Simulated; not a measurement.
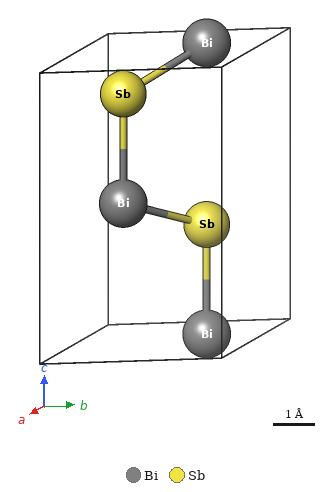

**Figure 1.** The input geometry (ball-and-stick view of the cell of the calculation, seen slightly off an axis).

# BiSb: geometry relaxation (part 1 of 2)

BiSb (4 atoms in the cell), computed with DFT, PBE, plane waves, PAW, no spin polarisation.

The structure was built on a prototype by a generator; it need not be a known phase.

### The input
```yaml
crystal:
  lattice:
    - [4.5558582445, 0.0, 0.0]
    - [-2.2779291223, 3.9454889758, 0.0]
    - [0.0, 0.0, 7.4260489385]
  atoms:
    - { symbol: Bi, position: [0.3333333333, 0.6666666667, 0.0] }
    - { symbol: Bi, position: [0.6666666667, 0.3333333333, 0.5] }
    - { symbol: Sb, position: [0.3333333333, 0.6666666667, 0.376] }
    - { symbol: Sb, position: [0.6666666667, 0.3333333333, 0.876] }
kpoints:
  mp_grid: { grid: [8, 8, 5] }
scf:
  occupations: { method: fermi_dirac, width: 0.05 }
  lower_state_search: "off"
hamiltonian:
  xc: pbe
  pseudopotentials: { kind: paw }
output:
  forces: true
  stress: true
  write_density: true
  write_potential: true
  elf: true
  volumetric_format: npy
relax:
  f_tol: 0.005
  max_steps: 80
  cell: {}
```

Machine: 1 thread of an Arm (aarch64) CPU, shared host.

Command:
```bash
dft run input.yaml --threads 1 --pin off --max-ram 3072MiB --backend cpu --events-out ev --progress --plain --runs-dir out
```

### Output
```
Engine: dft, aarch64-unknown-linux-gnu
Pseudopotentials: kind: paw
Pseudopotential: Bi, paw, valence charge 15, recommended cutoff 420 eV (normal), Bi.paw
Pseudopotential: Sb, paw, valence charge 15, recommended cutoff 420 eV (normal), Sb.paw
Functional definition: PBE
  parameter kappa = 0.804
  parameter beta = 0.06672455060314922
  exchange = pbe_x(kappa = kappa, mu = beta*pi^2/3)
  correlation = pbe_c(beta = beta)
Crystal: 4 atoms, lattice volume = 133.484 Å³
Basis set: ecut = 420 eV, 2611 PW (Γ), exchange–correlation on 64×64×100 points (8 copies of the dense FFT grid, shifted against one another)
Bands: 36, of which v1, the nominal top of the filled ones, is band 30 counted from 1 (29 counted from 0)
Symmetry: 12 space group operations
Space group: P63mc (ITA 186), of the structure as read, at distance tolerance 5.1e-5 Å
k-points: 30 of 320 (time reversal used)
Non-local potential: Bi, projectors of the file, l = 0: 2, l = 1: 2, l = 2: 2, l = 3: 2
Non-local potential: Sb, projectors of the file, l = 0: 2, l = 1: 2, l = 2: 2, l = 3: 2
PAW form: soft (Blöchl's): semilocal exchange-correlation on the pseudo side does not see the compensation charge
PAW one-centre angular grid: Bi, 590 points (default); XC on 64 Gauss nodes
PAW one-centre angular grid: Sb, 590 points (default); XC on 64 Gauss nodes
Initial density: superposition of atomic densities (neutral atoms: chi_scale 0, normalization atom), corrected by the library's trained network
Initial wavefunctions: pseudopotential atomic-orbital guess
Functional: x = pbe(κ = 0.804, μ = 0.2195149727645171), c = pbe(β = 0.06672455060314922)
SCF iter   1: F=—  HF=-37759.366060 eV  |F-HF|=—  |Δ(HF+E_count)|=         —  Δρ=2.35e-3  dr2=1.63e-2  ethr=1.77e-3  ⟨swp⟩=6.6  Hψ=4742  notcnv=0
preconditioner: auto → LDOS  [metal: Δε(μ)=0.013 eV  Ē_g=8.618 eV  σ=0.050 eV  W_gap=0.07  n_scr=34 (ndim 8)  ℏωp=14.4 eV  f_vac=0.042  D(μ)=2.00/eV (n_scr^D=8)  β→1.0]
SCF iter   2: F=—  HF=-37759.363057 eV  |F-HF|=—  |Δ(HF+E_count)|=   3.00e-3  Δρ=1.30e-3  dr2=1.78e-3  ethr=2.71e-5  ⟨swp⟩=2.0  Hψ=2396  notcnv=0  defer=4
SCF iter   3: F=—  HF=-37759.362561 eV  |F-HF|=—  |Δ(HF+E_count)|=   4.96e-4  Δρ=5.52e-4  dr2=4.97e-4  ethr=2.97e-6  ⟨swp⟩=2.0  Hψ=1983  notcnv=0  defer=4
SCF iter   4: F=—  HF=-37759.362410 eV  |F-HF|=—  |Δ(HF+E_count)|=   1.51e-4  Δρ=2.30e-4  dr2=9.59e-5  ethr=8.29e-7  ⟨swp⟩=2.0  Hψ=1974  notcnv=0  defer=4
SCF iter   5: F=—  HF=-37759.362390 eV  |F-HF|=—  |Δ(HF+E_count)|=   1.95e-5  Δρ=7.81e-5  dr2=1.18e-5  ethr=1.60e-7  ⟨swp⟩=2.0  Hψ=1979  notcnv=0  defer=4
SCF iter   6: F=—  HF=-37759.362387 eV  |F-HF|=—  |Δ(HF+E_count)|=   3.02e-6  Δρ=1.52e-5  dr2=3.07e-7  ethr=1.97e-8  ⟨swp⟩=2.0  Hψ=1983  notcnv=0  defer=4
SCF iter   7: F=-37759.362387 eV  HF=-37759.362387 eV  |F-HF|=2.95e-9  |Δ(HF+E_count)|=   4.12e-8  Δρ=2.45e-6  dr2=9.48e-9  ethr=1.67e-10  ⟨swp⟩=10.0  Hψ=8422  notcnv=0
SCF 1 converged in 7 iterations: F = -37759.362387 eV  dr2 = 9.48e-9
  greatest PAW one-centre occupation: 0.996 electrons in one spin orbital (limit 2), on the Sb atom at site 3 (counted from 0), in its partial waves of l = 2
relax step   1: F+E_penalty+E_count = -37759.36238699 eV  Δ(F+E_penalty+E_count) = +0.000e0 eV  max|allowed force component| = 1.898e-1 eV/Å  Δτ_max = 0.0000 Å  P = +18.652 GPa  Ω = 133.484 Å³  (7 SCF iters, dr2 threshold 1.00e-7 eV, accepted)
Crystal: 4 atoms, lattice volume = 153.469 Å³
Basis set: ecut = 420 eV, 2971 PW (Γ), exchange–correlation on 64×64×100 points (8 copies of the dense FFT grid, shifted against one another)
Initial density: handed on by an earlier stage of this run
Initial wavefunctions: those handed on with the density
iter 1 solved again at ethr=1.44e-5 eV; its pass at ethr=3.10e-3 eV (dr2=8.63e-3 eV) is discarded
SCF iter   1: F=—  HF=-37760.939068 eV  |F-HF|=—  |Δ(HF+E_count)|=         —  Δρ=2.13e-3  dr2=8.76e-3  ethr=1.44e-5  ⟨swp⟩=2.1  Hψ=7558  notcnv=0
preconditioner: auto → LDOS  [metal: Δε(μ)=0.017 eV  Ē_g=8.035 eV  σ=0.050 eV  W_gap=0.08  n_scr=34 (ndim 8)  ℏωp=13.4 eV  f_vac=0.107  D(μ)=0.97/eV (n_scr^D=2)  β→1.0]
SCF iter   2: F=—  HF=-37760.938575 eV  |F-HF|=—  |Δ(HF+E_count)|=   4.93e-4  Δρ=5.67e-4  dr2=5.65e-4  ethr=1.44e-5  ⟨swp⟩=2.5  Hψ=1683  notcnv=0
SCF iter   3: F=—  HF=-37760.938573 eV  |F-HF|=—  |Δ(HF+E_count)|=   1.29e-6  Δρ=4.01e-4  dr2=3.83e-4  ethr=9.42e-7  ⟨swp⟩=2.0  Hψ=1984  notcnv=0
SCF iter   4: F=—  HF=-37760.938468 eV  |F-HF|=—  |Δ(HF+E_count)|=   1.05e-4  Δρ=7.08e-5  dr2=9.44e-6  ethr=6.38e-7  ⟨swp⟩=2.0  Hψ=1682  notcnv=0
SCF iter   5: F=—  HF=-37760.938466 eV  |F-HF|=—  |Δ(HF+E_count)|=   1.83e-6  Δρ=1.92e-5  dr2=8.90e-7  ethr=1.57e-8  ⟨swp⟩=2.0  Hψ=1685  notcnv=0
SCF iter   6: F=-37760.938466 eV  HF=-37760.938466 eV  |F-HF|=1.27e-8  |Δ(HF+E_count)|=   2.31e-7  Δρ=3.12e-6  dr2=1.55e-8  ethr=6.67e-10  ⟨swp⟩=10.2  Hψ=8244  notcnv=0
SCF 2 converged in 6 iterations: F = -37760.938466 eV  dr2 = 1.55e-8
[... from here on the iterations of each SCF are left out, up to the last one ...]
relax step   2: F+E_penalty+E_count = -37760.93846587 eV  Δ(F+E_penalty+E_count) = -1.576e0 eV  max|allowed force component| = 3.852e-2 eV/Å  Δτ_max = 0.0108 Å  P = +7.661 GPa  Ω = 153.469 Å³  energy of the carried Pulay correction = -3.947e-3 eV  (6 SCF iters, dr2 threshold 4.00e-7 eV, accepted)
Crystal: 4 atoms, lattice volume = 172.745 Å³
Basis set: ecut = 420 eV, 3417 PW (Γ), exchange–correlation on 64×64×100 points (8 copies of the dense FFT grid, shifted against one another)
preconditioner: auto → LDOS  [insulator: Δε(μ)=0.243 eV  Ē_g=7.576 eV  σ=0.050 eV  W_gap=0.67  n_scr=34 (ndim 8)  ℏωp=12.6 eV  f_vac=0.148  D(μ)=0.64/eV (n_scr^D=2)  ε∞_Penn≈3.8  β→1.0]
SCF 3 converged in 6 iterations: F = -37761.470852 eV  dr2 = 6.51e-8
relax step   3: F+E_penalty+E_count = -37761.47085247 eV  Δ(F+E_penalty+E_count) = -5.324e-1 eV  max|allowed force component| = 2.670e-2 eV/Å  Δτ_max = 0.0203 Å  P = +1.554 GPa  Ω = 172.745 Å³  energy of the carried Pulay correction = -7.271e-3 eV  (6 SCF iters, dr2 threshold 4.00e-7 eV, accepted)
Crystal: 4 atoms, lattice volume = 178.891 Å³
Basis set: ecut = 420 eV, 3537 PW (Γ), exchange–correlation on 64×64×100 points (8 copies of the dense FFT grid, shifted against one another)
preconditioner: auto → Resta (q_TF=auto, 2.274 Å⁻¹)  ε∞=3.8  [insulator: Δε(μ)=0.155 eV  Ē_g=7.439 eV  σ=0.050 eV  W_gap=0.62  n_scr=34 (ndim 8)  ℏωp=12.4 eV  f_vac=0.146  D(μ)=0.37/eV (n_scr^D=0)  ε∞_Penn≈3.8]
SCF 4 converged in 6 iterations: F = -37761.518185 eV  dr2 = 4.73e-8
relax step   4: F+E_penalty+E_count = -37761.51818471 eV  Δ(F+E_penalty+E_count) = -4.733e-2 eV  max|allowed force component| = 5.471e-2 eV/Å  Δτ_max = 0.0251 Å  P = +0.022 GPa  Ω = 178.891 Å³  energy of the carried Pulay correction = -8.246e-3 eV  (6 SCF iters, dr2 threshold 4.00e-7 eV, accepted)
Crystal: 4 atoms, lattice volume = 180.456 Å³
Basis set: ecut = 420 eV, 3535 PW (Γ), exchange–correlation on 64×64×100 points (8 copies of the dense FFT grid, shifted against one another)
preconditioner: auto → Resta (q_TF=auto, 2.271 Å⁻¹)  ε∞=3.8  [insulator: Δε(μ)=0.180 eV  Ē_g=7.399 eV  σ=0.050 eV  W_gap=0.70  n_scr=34 (ndim 8)  ℏωp=12.4 eV  f_vac=0.147  D(μ)=0.30/eV (n_scr^D=0)  ε∞_Penn≈3.8]
SCF 5 converged in 5 iterations: F = -37761.534864 eV  dr2 = 2.69e-7
relax step   5: F+E_penalty+E_count = -37761.53486440 eV  Δ(F+E_penalty+E_count) = -1.668e-2 eV  max|allowed force component| = 5.561e-2 eV/Å  Δτ_max = 0.0300 Å  P = -0.611 GPa  Ω = 180.456 Å³  energy of the carried Pulay correction = -8.488e-3 eV  (5 SCF iters, dr2 threshold 4.00e-7 eV, accepted)
Crystal: 4 atoms, lattice volume = 179.284 Å³
preconditioner: auto → Resta (q_TF=auto, 2.273 Å⁻¹)  ε∞=3.8  [insulator: Δε(μ)=0.299 eV  Ē_g=7.407 eV  σ=0.050 eV  W_gap=0.57  n_scr=34 (ndim 8)  ℏωp=12.4 eV  f_vac=0.151  D(μ)=0.61/eV (n_scr^D=0)  ε∞_Penn≈3.8]
SCF 6 converged in 6 iterations: F = -37761.559904 eV  dr2 = 4.25e-8
relax step   6: F+E_penalty+E_count = -37761.55990402 eV  Δ(F+E_penalty+E_count) = -2.504e-2 eV  max|allowed force component| = 1.244e-2 eV/Å  Δτ_max = 0.0549 Å  P = -1.266 GPa  Ω = 179.284 Å³  energy of the carried Pulay correction = -8.307e-3 eV  (6 SCF iters, dr2 threshold 4.00e-7 eV, accepted)
Crystal: 4 atoms, lattice volume = 175.561 Å³
Basis set: ecut = 420 eV, 3427 PW (Γ), exchange–correlation on 64×64×100 points (8 copies of the dense FFT grid, shifted against one another)
preconditioner: auto → Resta (q_TF=auto, 2.281 Å⁻¹)  ε∞=3.8  [insulator: Δε(μ)=0.270 eV  Ē_g=7.470 eV  σ=0.050 eV  W_gap=0.60  n_scr=34 (ndim 8)  ℏωp=12.5 eV  f_vac=0.145  D(μ)=0.67/eV (n_scr^D=0)  ε∞_Penn≈3.8]
SCF 7 converged in 5 iterations: F = -37761.582667 eV  dr2 = 1.00e-7
relax step   7: F+E_penalty+E_count = -37761.58266735 eV  Δ(F+E_penalty+E_count) = -2.276e-2 eV  max|allowed force component| = 6.484e-2 eV/Å  Δτ_max = 0.0262 Å  P = -0.740 GPa  Ω = 175.561 Å³  energy of the carried Pulay correction = -7.722e-3 eV  (5 SCF iters, dr2 threshold 4.00e-7 eV, accepted)
Crystal: 4 atoms, lattice volume = 168.877 Å³
Basis set: ecut = 420 eV, 3329 PW (Γ), exchange–correlation on 64×64×100 points (8 copies of the dense FFT grid, shifted against one another)
preconditioner: auto → LDOS  [metal: Δε(μ)=0.033 eV  Ē_g=7.590 eV  σ=0.050 eV  W_gap=0.16  n_scr=34 (ndim 8)  ℏωp=12.8 eV  f_vac=0.142  D(μ)=0.93/eV (n_scr^D=2)  β→1.0]
SCF 8 converged in 5 iterations: F = -37761.600940 eV  dr2 = 3.56e-7
relax step   8: F+E_penalty+E_count = -37761.60094011 eV  Δ(F+E_penalty+E_count) = -1.827e-2 eV  max|allowed force component| = 6.747e-2 eV/Å  Δτ_max = 0.0550 Å  P = -0.174 GPa  Ω = 168.877 Å³  energy of the carried Pulay correction = -6.638e-3 eV  (5 SCF iters, dr2 threshold 4.00e-7 eV, accepted)
Crystal: 4 atoms, lattice volume = 168.511 Å³
Basis set: ecut = 420 eV, 3245 PW (Γ), exchange–correlation on 64×64×100 points (8 copies of the dense FFT grid, shifted against one another)
preconditioner: auto → LDOS  [metal: Δε(μ)=0.035 eV  Ē_g=7.594 eV  σ=0.050 eV  W_gap=0.17  n_scr=34 (ndim 8)  ℏωp=12.8 eV  f_vac=0.143  D(μ)=0.93/eV (n_scr^D=2)  β→1.0]
SCF 9 converged in 4 iterations: F = -37761.603735 eV  dr2 = 7.70e-8
relax step   9: F+E_penalty+E_count = -37761.60373477 eV  Δ(F+E_penalty+E_count) = -2.795e-3 eV  max|allowed force component| = 1.151e-2 eV/Å  Δτ_max = 0.0003 Å  P = +0.029 GPa  Ω = 168.511 Å³  energy of the carried Pulay correction = -6.577e-3 eV  (4 SCF iters, dr2 threshold 4.00e-7 eV, accepted)
Crystal: 4 atoms, lattice volume = 168.758 Å³
Basis set: ecut = 420 eV, 3269 PW (Γ), exchange–correlation on 64×64×100 points (8 copies of the dense FFT grid, shifted against one another)
preconditioner: auto → LDOS  [metal: Δε(μ)=0.035 eV  Ē_g=7.589 eV  σ=0.050 eV  W_gap=0.17  n_scr=34 (ndim 8)  ℏωp=12.8 eV  f_vac=0.144  D(μ)=0.92/eV (n_scr^D=2)  β→1.0]
SCF 10 converged in 5 iterations: F = -37761.603743 eV  dr2 = 9.71e-10
relax step  10: F+E_penalty+E_count = -37761.60374265 eV  Δ(F+E_penalty+E_count) = -7.873e-6 eV  max|allowed force component| = 1.653e-3 eV/Å  Δτ_max = 0.0015 Å  P = -0.025 GPa  Ω = 168.758 Å³  energy of the carried Pulay correction = -6.618e-3 eV  (5 SCF iters, dr2 threshold 9.25e-9 eV, accepted)
Basis set: ecut = 420 eV, 3269 PW (Γ), exchange–correlation on 72×72×96 points (8 copies of the dense FFT grid, shifted against one another)
Initial wavefunctions: pseudopotential atomic-orbital guess (no wavefunctions were taken with the density)
preconditioner: auto → LDOS  [metal: Δε(μ)=0.036 eV  Ē_g=7.589 eV  σ=0.050 eV  W_gap=0.18  n_scr=34 (ndim 8)  ℏωp=12.8 eV  f_vac=0.144  D(μ)=0.91/eV (n_scr^D=2)  β→1.0]
SCF 11 converged in 8 iterations: F = -37761.668038 eV  dr2 = 2.87e-12
relax step  11: F+E_penalty+E_count = -37761.66803817 eV  Δ(F+E_penalty+E_count) = -6.430e-2 eV  max|allowed force component| = 5.397e-3 eV/Å  Δτ_max = 0.0000 Å  P = +0.737 GPa  Ω = 168.758 Å³  stress off target by 1.07e0 GPa  SCF on the basis re-selected at this cell (its energy is not comparable with the rows above)  (8 SCF iters)
basis re-selected at this cell: Δ(F+E_penalty+E_count) = -6.430e-2 eV, ΔP = +0.762 GPa vs the last step (what re-selecting the basis moved, of the pressure what is left beyond the Pulay correction that the steps carried, after the strain that the cell walked since its last selection, with what the two solves' SCF thresholds leave and, on support functions, any second-order correction that the steps lacked; it is no measure of the basis error at this ecutwfc). The dense FFT grid was sized anew with the basis: this SCF ran on 36×36×48 points, the steps before it on 32×32×50, so part of this shift can come from that change (see relax.cell in the input reference). This SCF's stress stands 1.07e0 GPa from its target on what of the cell is left free (relax.cell.stress_tol is 5.00e-2 GPa) and its largest allowed force component is 5.40e-3 eV/Å (relax.f_tol is 5.00e-3 eV/Å): not within both, so this SCF does not close the relaxation
Crystal: 4 atoms, lattice volume = 170.564 Å³
Basis set: ecut = 420 eV, 3329 PW (Γ), exchange–correlation on 72×72×96 points (8 copies of the dense FFT grid, shifted against one another)
preconditioner: auto → LDOS  [metal: Δε(μ)=0.100 eV  Ē_g=7.535 eV  σ=0.050 eV  W_gap=0.38  n_scr=34 (ndim 8)  ℏωp=12.7 eV  f_vac=0.149  D(μ)=0.97/eV (n_scr^D=2)  β→1.0]
SCF 12 converged in 5 iterations: F = -37761.679629 eV  dr2 = 4.49e-8
relax step  12: F+E_penalty+E_count = -37761.67962872 eV  Δ(F+E_penalty+E_count) = -1.159e-2 eV  max|allowed force component| = 4.906e-2 eV/Å  Δτ_max = 0.0226 Å  P = +0.067 GPa  Ω = 170.564 Å³  energy of the carried Pulay correction = -2.709e-4 eV  (5 SCF iters, dr2 threshold 4.00e-7 eV, accepted)
Crystal: 4 atoms, lattice volume = 171.137 Å³
Basis set: ecut = 420 eV, 3353 PW (Γ), exchange–correlation on 72×72×96 points (8 copies of the dense FFT grid, shifted against one another)
preconditioner: auto → LDOS  [metal: Δε(μ)=0.026 eV  Ē_g=7.528 eV  σ=0.050 eV  W_gap=0.13  n_scr=34 (ndim 8)  ℏωp=12.7 eV  f_vac=0.150  D(μ)=0.91/eV (n_scr^D=2)  β→1.0]
SCF 13 converged in 4 iterations: F = -37761.680484 eV  dr2 = 7.59e-8
relax step  13: F+E_penalty+E_count = -37761.68048378 eV  Δ(F+E_penalty+E_count) = -8.551e-4 eV  max|allowed force component| = 2.202e-3 eV/Å  Δτ_max = 0.0057 Å  P = +0.006 GPa  Ω = 171.137 Å³  energy of the carried Pulay correction = -3.588e-4 eV  (4 SCF iters, dr2 threshold 1.50e-7 eV, accepted)
iter 1 solved again at ethr=2.74e-7 eV; its pass at ethr=3.10e-3 eV (dr2=1.65e-4 eV) is discarded
SCF iter   1: F=—  HF=-37761.680210 eV  |F-HF|=—  |Δ(HF+E_count)|=         —  Δρ=7.80e-5  dr2=3.68e-7  ethr=2.74e-7  ⟨swp⟩=3.1  Hψ=7522  notcnv=0
SCF iter   2: F=—  HF=-37761.680829 eV  |F-HF|=—  |Δ(HF+E_count)|=   6.19e-4  Δρ=6.93e-6  dr2=1.05e-7  ethr=6.13e-10  ⟨swp⟩=2.6  Hψ=2086  notcnv=0
SCF iter   3: F=—  HF=-37761.680829 eV  |F-HF|=—  |Δ(HF+E_count)|=   3.27e-7  Δρ=3.40e-6  dr2=2.79e-8  ethr=1.76e-10  ⟨swp⟩=2.0  Hψ=1988  notcnv=0
SCF iter   4: F=—  HF=-37761.680829 eV  |F-HF|=—  |Δ(HF+E_count)|=   2.93e-7  Δρ=6.79e-7  dr2=7.23e-10  ethr=4.66e-11  ⟨swp⟩=2.0  Hψ=1683  notcnv=0
SCF iter   5: F=—  HF=-37761.680829 eV  |F-HF|=—  |Δ(HF+E_count)|=   1.52e-8  Δρ=2.58e-7  dr2=1.31e-10  ethr=1.20e-12  ⟨swp⟩=2.0  Hψ=1999  notcnv=0
SCF iter   6: F=-37761.680829 eV  HF=-37761.680829 eV  |F-HF|=1.46e-11  |Δ(HF+E_count)|=  5.89e-10  Δρ=5.27e-8  dr2=6.85e-12  ethr=1.00e-12  ⟨swp⟩=7.6  Hψ=5675  notcnv=0
SCF 14 converged in 6 iterations: F = -37761.680829 eV  dr2 = 6.85e-12
relax step  14: F+E_penalty+E_count = -37761.68082921 eV  Δ(F+E_penalty+E_count) = -3.454e-4 eV  max|allowed force component| = 2.194e-3 eV/Å  Δτ_max = 0.0000 Å  P = +0.003 GPa  Ω = 171.137 Å³  stress off target by 9.92e-3 GPa  SCF on the basis re-selected at this cell (its energy is not comparable with the rows above)  (6 SCF iters)
```

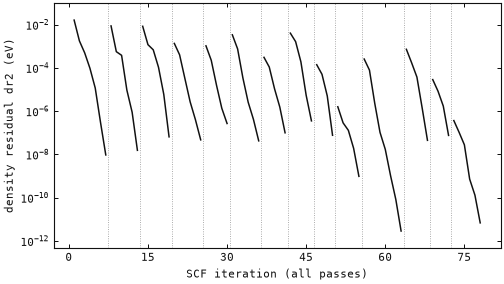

**Figure 2.** Convergence of the self-consistent field: density residual dr2 against the SCF iteration. The dotted lines part the SCF passes of the relaxation: geometry steps, rejected trials and re-solves on a re-selected basis. The 14 passes take 4 to 8 iterations each, 78 in all.

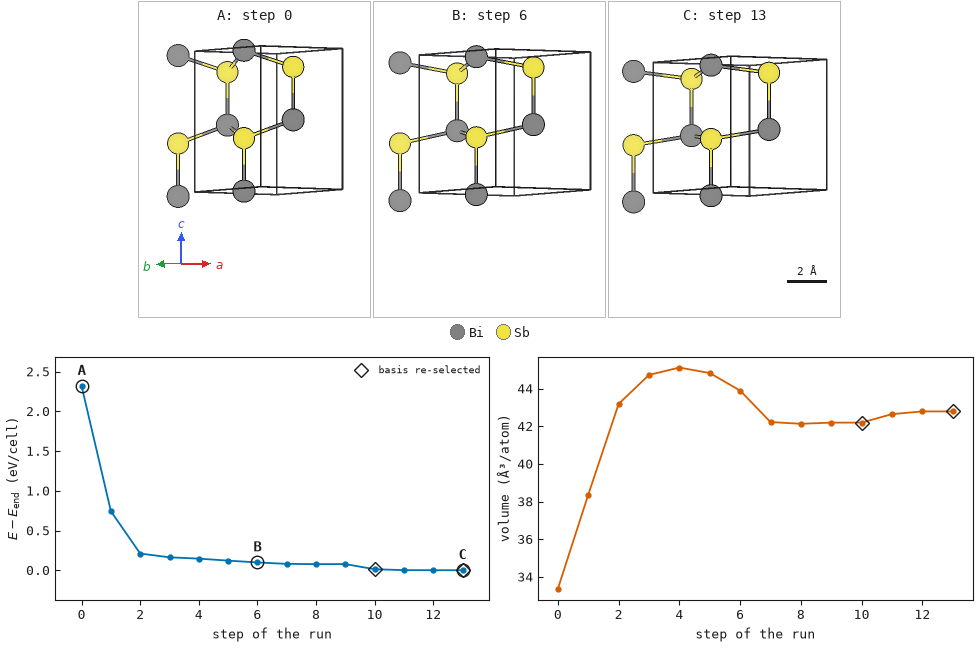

**Figure 3.** Frames of the relaxation (ball-and-stick view of the cell of the calculation, repeated 1 × 2 × 1, seen at an oblique angle) above the curves, on which the letters mark them (the first geometry is step 0 here and step 1 in the log).

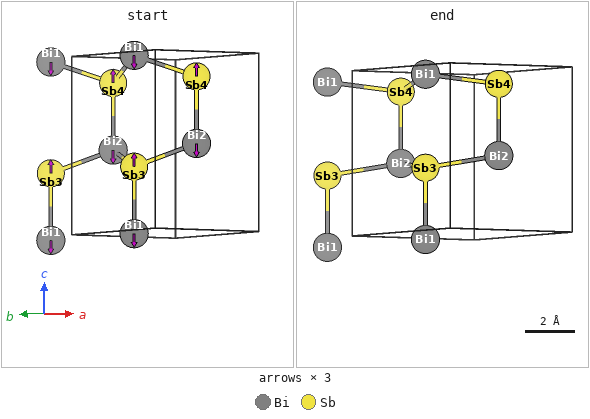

**Figure 4.** Before (left) and after (right) the relaxation, at one scale (ball-and-stick view of the cell of the calculation, repeated 1 × 2 × 1, seen at an oblique angle). The pink arrows give the displacements (without the part carried along by the change of the cell), magnified 3 times. The largest moves relative to the cell, 0.20 Å, are those of Bi1, Bi2, Sb3 and Sb4. By element the largest moves are Bi 0.20 Å, Sb 0.20 Å. The volume changes by +28.2 %, with a = b 4.556 → 5.359 Å (+17.6 %), c 7.426 → 6.881 Å (−7.3 %). Distances before and after: Bi1–Sb4 2.787 → 3.127 Å, Bi1–Sb3 2.792 → 2.988 Å. Among the angles that change: Bi1–Sb3–Bi2 109.3° → 98.3°, Sb3–Bi1–Sb4 109.3° → 98.3°, Bi2–Sb3–Bi2 109.6° → 117.9°. The space group stays P6_3mc (No. 186). Over 11 geometry steps the energy falls by 2.318 eV per cell of the calculation. The largest force component goes from 0.19 to 0.0022 eV/Å. The pressure goes from 18.65 to 0.00 GPa. The basis was re-selected once at an unchanged geometry, which shifts the energy a little without any move. The energy change given includes the shifts at the re-selections in mid-walk, which come without any move. A last SCF at the same geometry on a re-selected plane-wave basis shifts the energy by −0.3 meV per cell of the calculation. (Atoms are counted from 1 in the order of the input.)

Timing: the run behind this (4 atoms in its input) took 3.1 min (wall time) on one thread (processor not recorded). The program was a development build.
